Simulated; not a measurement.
# Mg_Al in AlN: formation energy and charge states

Mg on an Al site (Mg_Al) in AlN (F4̄3m), in a supercell of 54 atoms, by r²SCAN. Formation energies are given with chemical potentials of the pure elements. For Al that is the Al-rich limit. Other conditions shift all charge states alike, by an amount that depends on the compounds of Mg too. The solid line is the lowest formation energy, dotted lines continue each charge state, and the slope is the charge.

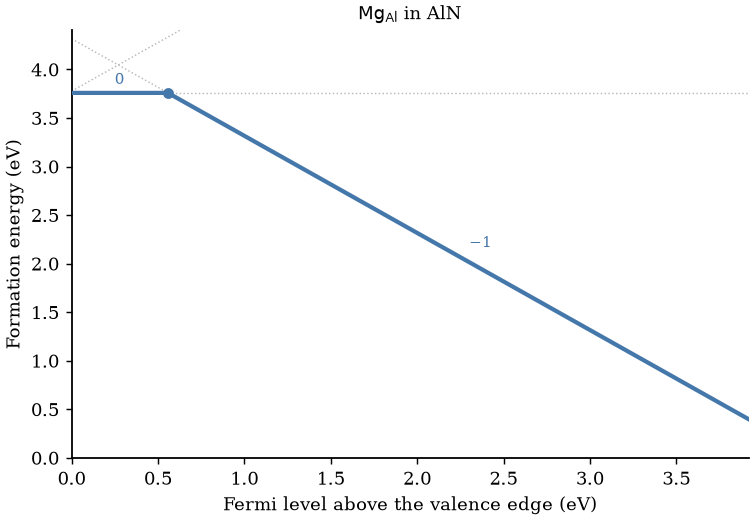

**Which charge state is the lowest with the Fermi level 3.1 eV above the valence edge, and what does the defect cost there?** −1, at 1.22 eV.

**Where is the level ε(0/−1)?** 0.56 eV above the valence edge, which is 3.36 eV below the conduction edge.

**Does it act as a donor or an acceptor when the Fermi level is in the middle of the gap?** As an acceptor: it is negatively charged.

Charge states from +1 to −1 were run. Charged states carry corrections for the periodic images and the potential's zero, of up to 0.26 eV. The gap is 3.92 eV in r²SCAN, as a rule still less than the measured one. The chemical potential of Mg is that of the pure element; where a compound with the host's elements holds it more firmly, the true limit is lower, which raises all these energies alike and leaves the levels alone. The host's structure is taken as given; whether AlN has it at room conditions isn't tested.

Values given without a source come from calculations.

Measured cost of this study's runs, whether or not they are used above, all on 4 threads of Arm Neoverse V1, shared host:

| run | level | formula | atoms | charge | k-mesh | cutoff | runs | wall time |
| --- | --- | --- | --- | --- | --- | --- | --- | --- |
| relaxation of atoms | r2SCAN | MgAl26N27 | 54 | -1 | 1×1×1 | 500 eV | 1 | 47 s |
| relaxation of atoms | r2SCAN, spin-polarised | MgAl26N27 | 54 | 0 | 1×1×1 | 500 eV | 1 | 3.4 min |
| relaxation of atoms | r2SCAN | MgAl26N27 | 54 | +1 | 1×1×1 | 500 eV | 1 | 2.6 min |
| relaxation of atoms | r2SCAN, spin-polarised | MgAl26N27 | 54 | +1 | 1×1×1 | 500 eV | 1 | 2.9 min |
| relaxation of atoms and bands | r2SCAN | AlN | 2 | 0 | 3×3×3 | 500 eV | 1 | 2.2 s |
| SCF, from a saved state | r2SCAN | MgAl26N27 | 54 | -1 | 2×2×2 | 500 eV | 1 | 48 s |
| SCF, from a saved state | r2SCAN, spin-polarised | MgAl26N27 | 54 | 0 | 2×2×2 | 500 eV | 3 | 2 to 2.4 min each |
| SCF and fields at the nuclei, from a saved state | r2SCAN, spin-polarised | MgAl26N27 | 54 | 0 | 2×2×2 | 500 eV | 1 | 2.2 min |
| SCF, from a saved state | r2SCAN | MgAl26N27 | 54 | +1 | 2×2×2 | 500 eV | 1 | 59 s |
| SCF and fields at the nuclei, from a saved state | r2SCAN, spin-polarised | MgAl26N27 | 54 | +1 | 2×2×2 | 500 eV | 1 | 2 min |
| SCF and bands | r2SCAN | AlN | 2 | 0 | 6×6×6 | 500 eV | 1 | 1.7 s |
| place-levels (post-processing) | r2SCAN | MgAl26N27 | 54 | 0 | – | – | 1 | 0.46 s |

Each time is that of one step. Some steps read the files of earlier runs, which need not all be listed here.
